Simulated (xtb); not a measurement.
**CH4BO (SMILES [BH]OC) at GFN0-xTB**

Aim: a geometry optimisation of CH4BO. 

The calculation is run with xtb 6.7.1.

### Step 1. The system as given

CH4BO has 7 atoms, charge 0, and is taken as a doublet. As SMILES, `[BH]OC`. The shape is built from the SMILES string. This is one conformer, not always the lowest. The run starts from this shape.

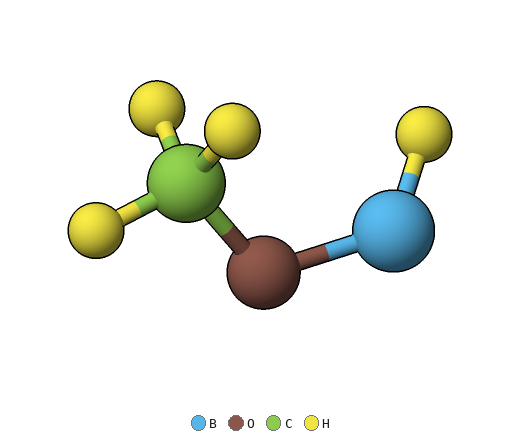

The structure, seen from a chosen angle (boron blue, oxygen brown, carbon green, hydrogen yellow).

### Step 2. A structure relaxation at GFN0-xTB

conf.xyz

```xyz
7

B      1.544521   -0.439891    0.459288
O      0.206428   -0.943199    0.218961
C     -0.746893    0.042052    0.056206
H      2.078545    0.384966   -0.175368
H     -0.684375    0.490781   -0.967080
H     -0.639408    0.893365    0.759129
H     -1.758818   -0.428074    0.105943
```

job.py

```python
import subprocess
from rdkit import Chem
from rdkit.Chem import AllChem

m = Chem.AddHs(Chem.MolFromSmiles("[BH]OC"))
AllChem.EmbedMolecule(m, randomSeed=735)
AllChem.MMFFOptimizeMolecule(m)
Chem.MolToXYZFile(m, "conf.xyz")
run = subprocess.run(["xtb", "conf.xyz", "-u", "1", "--opt", "sloppy", "--pop", "--gfn", "0"], capture_output=True, text=True)
print(run.stdout)
```

Run with:

```sh
$ python job.py
```

Standard output:

```text
* xtb version 6.7.1
[...]
          :  # basis functions                  20          :
[...]
          :  # electrons                        17          :
[...]
 Zeroth order Hamiltonian       ...        0 min,  0.000 sec ( 15.505%)
[...]
   *** GEOMETRY OPTIMIZATION CONVERGED AFTER 6 ITERATIONS ***
[...]
         ::                     SUMMARY                     ::
         :::::::::::::::::::::::::::::::::::::::::::::::::::::
         :: total energy              -8.871281366092 Eh    ::
         :: gradient norm              0.004869259879 Eh/a0 ::
         :: HOMO-LUMO gap              2.483763739284 eV    ::
         ::.................................................::
         :: H0 energy                 -8.924862305895 Eh    ::
         :: repulsion energy           0.094527333444 Eh    ::
         :: electrostat energy        -0.020050293420 Eh    ::
         :: -> Gsolv                   0.000000000000 Eh    ::
         ::    -> Gsasa                0.000000000000 Eh    ::
         ::    -> Gshift               0.000000000000 Eh    ::
         :: dispersion energy         -0.001012364316 Eh    ::
         :: short-range corr.         -0.019883735906 Eh    ::
         :: add. restraining           0.000000000000 Eh    ::
         :: total charge              -0.000000000000 e     ::
         :::::::::::::::::::::::::::::::::::::::::::::::::::::
[...]
         9        1.0000           -0.3071762              -8.3587 (HOMO)
        10                         -0.2158995              -5.8749 (LUMO)
[...]
     #   Z          covCN         q      C6AA      α(0)
     1   5 B        1.694     0.121    51.570    14.242
     2   8 O        1.635    -0.341    19.602     5.988
     3   6 C        3.634    -0.094    25.312     7.318
     4   1 H        0.889     0.040     2.451     2.450
     5   1 H        0.924     0.085     1.927     2.171
     6   1 H        0.924     0.087     1.913     2.163
     7   1 H        0.924     0.102     1.769     2.080
[...]
     #   Z sym  total        # sym  WBO       # sym  WBO       # sym  WBO
 ---------------------------------------------------------------------------
     1   5 B    2.466 --     2 O    1.446     4 H    0.915
     2   8 O    2.410 --     1 B    1.446     3 C    0.914
     3   6 C    3.946 --     7 H    0.984     5 H    0.982     6 H    0.982
                             2 O    0.914
     4   1 H    0.934 --     1 B    0.915
     5   1 H    0.994 --     3 C    0.982
     6   1 H    0.995 --     3 C    0.982
     7   1 H    1.004 --     3 C    0.984
 ---------------------------------------------------------------------------
[...]
          | TOTAL ENERGY               -8.871281366092 Eh   |
          | GRADIENT NORM               0.004869259879 Eh/α |
          | HOMO-LUMO GAP               2.483763739284 eV   |
           -------------------------------------------------
[...]
```

It also wrote xtbopt.xyz:

```text
7
 energy: -8.871281366092 gnorm: 0.004869259879 xtb: 6.7.1
B            1.54223101511552       -0.63311348858890        0.27706753452994
O            0.27468504393139       -0.86408400415853        0.34244042369528
C           -0.76607851100374        0.09002172951571        0.03685825973938
H            2.05717480872080        0.44848817102903       -0.08773294748119
H           -0.65998566104665        0.46629064141907       -0.98348008071907
H           -0.73192413077950        0.93063760444668        0.73571536403527
H           -1.71610256493783       -0.43824065366306        0.13621044620039
```

Wall time 0.21 s (1 thread of Intel Xeon Platinum 8559C (Emerald Rapids), shared host).

The path in brief:

| step | energy from the first frame kept (eV) |
| --- | --- |
| 0 | 0.0000 |
| 1 | -0.3258 |
| 2 | -0.4913 |
| 3 | -0.5246 |
| 4 | -0.5408 |
| 5 | -0.5432 |

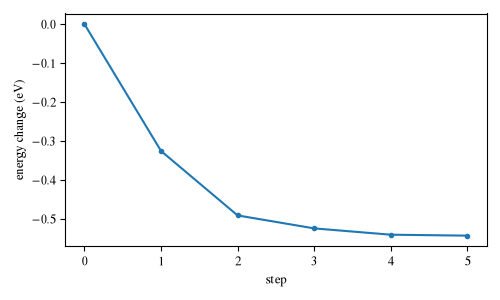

Energy along the run.

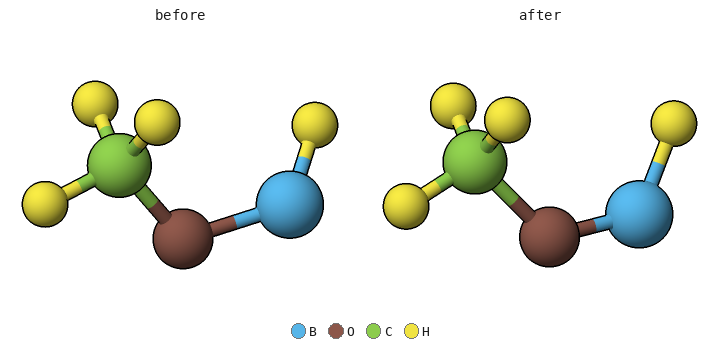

Before and after, at one scale.

After the run. Bond lengths: B1–O2 1.290 Å, O2–C3 1.445 Å, B1–H4 1.252 Å, C3–H5 1.093 Å, C3–H6 1.094 Å, C3–H7 1.092 Å. Angles: B1–O2–C3 125.4°, O2–B1–H4 125.0°, O2–C3–H5 110.8°, O2–C3–H6 110.5°, O2–C3–H7 106.7°, H5–C3–H6 109.2°, H5–C3–H7 109.6°, H6–C3–H7 109.9°.

### Step 3. Summary of results

Level: GFN0-xTB.

```
                      quantity         value
       total energy at the end   -8.87128 Eh
                 dipole moment        1.19 D
   HOMO energy (partly filled)      -8.36 eV
                   LUMO energy      -5.87 eV
             dispersion energy  -2.66 kJ/mol
mean polarisability (D4 model)    36.4 bohr³
```

In words: At the final geometry: Bond lengths: B1–O2 1.290 Å, O2–C3 1.445 Å, B1–H4 1.252 Å, C3–H5 1.093 Å, C3–H6 1.094 Å, C3–H7 1.092 Å. Angles: B1–O2–C3 125.4°, O2–B1–H4 125.0°, O2–C3–H5 110.8°, O2–C3–H6 110.5°, O2–C3–H7 106.7°, H5–C3–H6 109.2°, H5–C3–H7 109.6°, H6–C3–H7 109.9°. The optimisation took 6 steps and changed the energy by -0.543 eV.
